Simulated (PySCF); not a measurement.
**AlNH2ClF (SMILES [NH2][Al]([F])[Cl]) at MP2/pc-1**

What is the vertical ionisation energy of AlNH2ClF at MP2/pc-1? 

The results are computed with PySCF 2.14.0.

## 1. The system as given

AlNH2ClF has 6 atoms, charge 0, and is taken as a singlet. As SMILES, `[NH2][Al]([F])[Cl]`. The shape is that of a PBE0-D4/def2-TZVP optimisation.

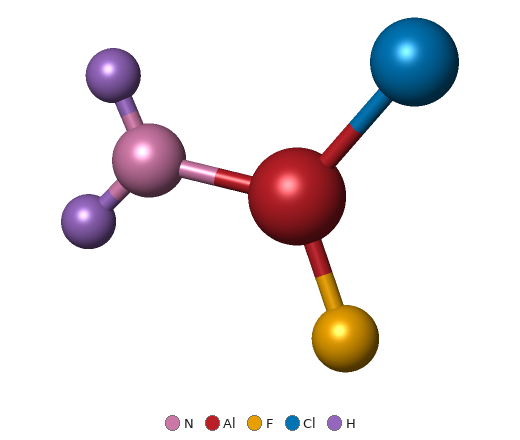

Viewed from a chosen angle; nitrogen pink, aluminium red, fluorine amber, chlorine blue, hydrogen purple.

## 2. A single-point energy at MP2/pc-1

input.py

```python
from pyscf import gto, mp

mol = gto.M(
    atom='''
N     -0.212216     1.856845    -0.048755
Al     0.288183    -1.396697     0.174422
F      1.968717    -2.542627     2.515414
Cl    -1.211503    -3.872805    -2.482344
H      0.465440     3.139780     1.180701
H     -1.219062     2.694749    -1.426554
''',
    spin=0,
    basis='pc-1',
    verbose=3,
    max_memory=1860,
    charge=0,
    unit='bohr',
)

calc0 = mol.RHF()
calc0.conv_tol = 1e-10
calc0.kernel()
if not calc0.converged:
    calc0 = calc0.newton().run(calc0.mo_coeff, calc0.mo_occ)

pt = mp.MP2(calc0, frozen=12).run()
e_final = pt.e_tot
print('E = %.10f Eh' % e_final)
```

Command:

```bash
$ OMP_NUM_THREADS=1 python input.py
```

The log of the run:

```text
converged SCF energy = -856.605655649995
E(RMP2) = -857.153195321082  E_corr = -0.547539671087279
E(SCS-RMP2) = -857.136013781226  E_corr = -0.530358131230711
E = -857.1531953211 Eh
```

It took 1.7 s on 1 thread of Arm Neoverse V1, shared host; peak memory 0.16 GiB.

## 3. The doublet cation, same level

job.py

```python
from pyscf import gto, scf, mp

system = gto.Mole()
system.atom = [
    ('N', (-0.112300, 0.982600, -0.025800)),
    ('Al', (0.152500, -0.739100, 0.092300)),
    ('F', (1.041800, -1.345500, 1.331100)),
    ('Cl', (-0.641100, -2.049400, -1.313600)),
    ('H', (0.246300, 1.661500, 0.624800)),
    ('H', (-0.645100, 1.426000, -0.754900)),
]
system.verbose = 3
system.charge = 1
system.spin = 1
system.max_memory = 1860
system.basis = 'pc-1'
system.build()

calc0 = scf.UHF(system)
calc0.conv_tol = 1e-10
calc0.kernel()
if not calc0.converged:
    calc0 = calc0.newton().run(calc0.mo_coeff, calc0.mo_occ)

pt = mp.MP2(calc0, frozen=12).run()
e_tot = pt.e_tot
print(f'total energy: {e_tot:.8f} hartree')
```

Command:

```bash
$ OMP_NUM_THREADS=1 python job.py
```

The log of the run:

```text
converged SCF energy = -856.259794688816  <S^2> = 0.75714823  2S+1 = 2.0071355
E(UMP2) = -856.764477601643  E_corr = -0.504682912826915
E(SCS-UMP2) = -856.749975903675  E_corr = -0.490181214859112
total energy: -856.76447760 hartree
```

Run time: 2.3 s. Hardware: 1 thread of Arm Neoverse V1, shared host; peak memory 0.16 GiB.

## 4. Summary of results

Level: MP2/pc-1, 12 core orbitals frozen.

```
                                                                  quantity          value
                                            singlet AlNH2ClF: total energy  -857.15320 Eh
                    singlet AlNH2ClF: dipole moment (Hartree–Fock density)         2.77 D
                     singlet AlNH2ClF: HOMO energy (Hartree–Fock orbitals)      -11.64 eV
                     singlet AlNH2ClF: LUMO energy (Hartree–Fock orbitals)        2.77 eV
                   singlet AlNH2ClF: HOMO–LUMO gap (Hartree–Fock orbitals)       14.41 eV
            singlet AlNH2ClF: correlation energy (12 core orbitals frozen)     -547.5 mEh
                                              doublet cation: total energy  -856.76448 Eh
doublet cation: HOMO energy (Hartree–Fock orbitals) (highest over α and β)      -17.64 eV
 doublet cation: LUMO energy (Hartree–Fock orbitals) (lowest over α and β)       -7.76 eV
              doublet cation: correlation energy (12 core orbitals frozen)     -504.7 mEh
                         doublet cation: ⟨S²⟩ of the reference determinant          0.757
                        vertical ionisation energy (to the doublet cation)      10.578 eV
```

In words: The vertical ionisation energy comes to 10.58 eV (244 kcal/mol). Mulliken charges (doublet cation) of the mean-field density run from -0.55 on F3 to +1.49 on Al2.
